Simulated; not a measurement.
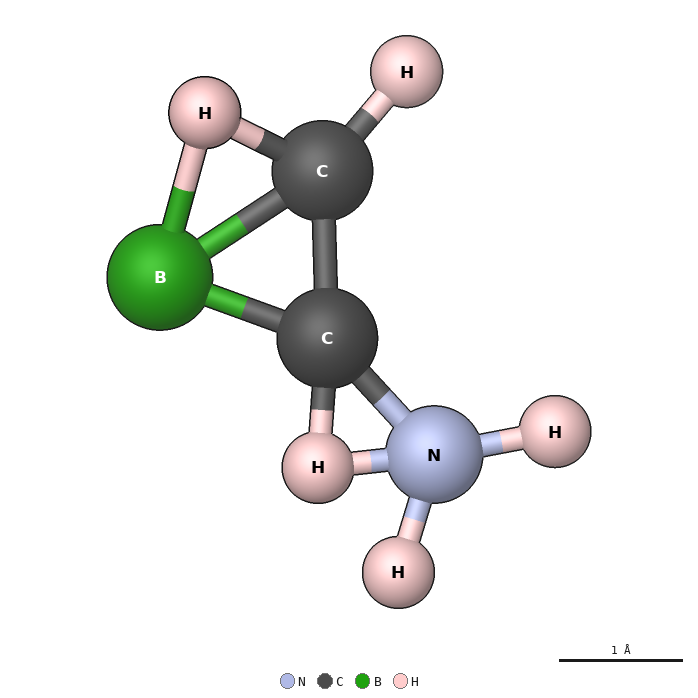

The picture shows the input geometry.

Input:

```yaml
crystal:
  periodic: [false, false, false]
  atoms:
    - {symbol: N, position_ang: [-0.288322, 1.345226, -0.824382]}
    - {symbol: C, position_ang: [0.076184, 0.281589, -0.176467]}
    - {symbol: B, position_ang: [0.814264, -0.977178, -0.087603]}
    - {symbol: C, position_ang: [-0.425335, -0.537912, 0.808384]}
    - {symbol: H, position_ang: [0.235200, 1.659164, -1.627029]}
    - {symbol: H, position_ang: [-1.090444, 1.891834, -0.547426]}
    - {symbol: H, position_ang: [0.479792, 0.795532, -1.011071]}
    - {symbol: H, position_ang: [-1.305929, -0.594904, 1.439924]}
    - {symbol: H, position_ang: [0.346332, -1.264748, 1.252904]}
basis:
  gaussian: {orbitals: def2-SVP}
total_charge: 1
hamiltonian: {xc: pbe, dispersion: d4}
relax: {f_tol: 0.03, max_steps: 250}
```

Command:

```sh
dft run in.yaml --threads 2 --pin off --events-out ev --progress --plain --max-ram 4352MiB
```

Result (its end):

```
mean field -4303.82802843 eV, -158.1627628053 hartree, gradient 2.5e-5 eV, S^2 0.000000; 1 other end points of the search recorded, 0 dependent functions left out
the calculation of the forces begins
reference -4303.82805986 eV, -158.1627639603 hartree; 14, 14 occupied and 67, 67 virtual orbitals, 932 factors
Total energy: -4303.93905421 eV, -158.1668429274 hartree
Atom 0 at    -0.676614     1.637447    -0.796856 Å, force    -0.005954    -0.003254     0.000770 eV/Å
Atom 1 at    -0.097977     0.612390    -0.227658 Å, force     0.025152    -0.012224    -0.005397 eV/Å
Atom 2 at     0.842655    -0.536747    -0.275507 Å, force    -0.008803     0.010061    -0.004105 eV/Å
Atom 3 at    -0.428268    -0.402873     0.680911 Å, force    -0.004546    -0.011052     0.012440 eV/Å
Atom 4 at    -0.234036     2.107019    -1.593500 Å, force     0.003549     0.002773    -0.002134 eV/Å
Atom 5 at    -1.576068     2.010115    -0.472487 Å, force    -0.000663    -0.000362     0.002682 eV/Å
Atom 6 at     1.810105    -1.200557    -0.515982 Å, force    -0.009491     0.005480     0.003579 eV/Å
Atom 7 at    -1.300426    -0.700248     1.289674 Å, force    -0.003094     0.001340    -0.004583 eV/Å
Atom 8 at     0.502371    -0.927942     1.138641 Å, force     0.003850     0.007237    -0.003253 eV/Å
Dipole moment:    -0.092758    -0.005220     0.073551 e Å
```

Time and hardware: the run behind this (9 atoms in its input) took 29 s of wall time on 2 threads of Arm Neoverse V2. The host was shared with other jobs. The program was a development build.
